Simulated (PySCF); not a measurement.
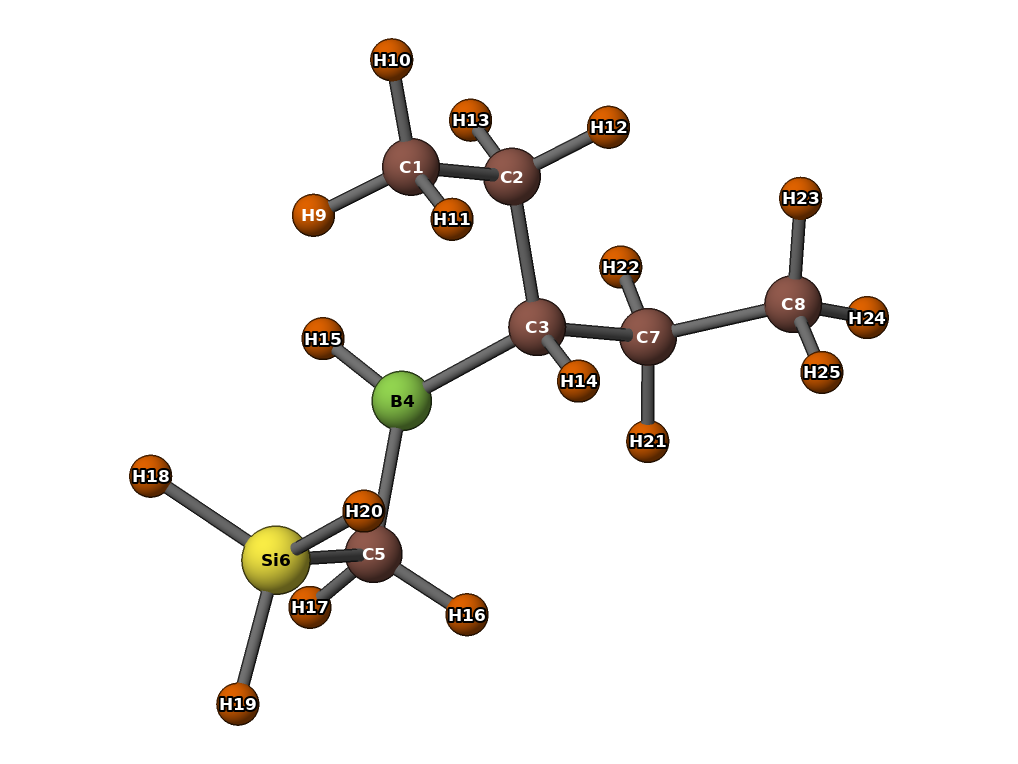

The questions are on isotropic NMR shieldings of the H atoms. The geometry was computed by an optimisation with GFN2-xTB. No frequency run is at hand to confirm it as a minimum. Level of theory: GIAO PBE0/pcSseg-1 NMR shielding, non-relativistic, gas phase (PySCF 2.14.0).

List the isotropic NMR shieldings of the H atoms.

| atom | σ (ppm) |
| --- | --- |
| H9 | 31.36 |
| H10 | 30.43 |
| H11 | 30.88 |
| H12 | 29.91 |
| H13 | 30.36 |
| H14 | 30.65 |
| H15 | 24.20 |
| H16 | 30.25 |
| H17 | 30.11 |
| H18 | 27.94 |
| H19 | 27.60 |
| H20 | 27.90 |
| H21 | 30.62 |
| H22 | 30.74 |
| H23 | 30.26 |
| H24 | 30.45 |
| H25 | 30.99 |

The geometry is semi-empirical. Around B, Si such bond lengths and angles can be off by a tenth of an ångström or more and by several degrees, and values that hang on the shape move with them.

Time and hardware: the PBE0/pcSseg-1 NMR shielding run behind this (25 atoms in its input) needed 38 s of wall time on one thread of Arm Neoverse V2, with a peak memory of 1.1 GiB. The host was shared, so the time is rough.
